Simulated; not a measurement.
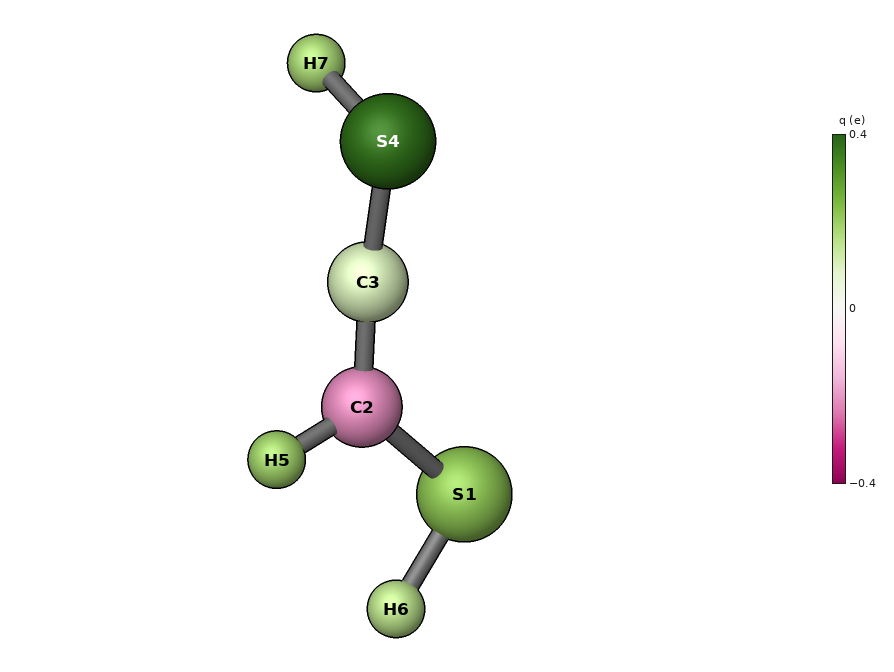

Atoms are coloured by their Mulliken charges. State: charge +1, singlet. The computed structure is the end point of a PBE-D4/def2-SVP optimisation. No frequency run is at hand to confirm it as a minimum. Properties computed with RKS PBE-D4/def2-SVP.

Give the Mulliken charges atom by atom.

```tsv
atom	value (e)
S1	0.22
C2	−0.21
C3	0.10
S4	0.38
H5	0.19
H6	0.15
H7	0.18
```

Mulliken values depend strongly on the basis set and can even reverse the polarity of a bond.

Time and hardware: the run behind this (7 atoms in its input) took 22 s on 2 threads of Arm Neoverse V2. The host was shared, and the program was a development build.
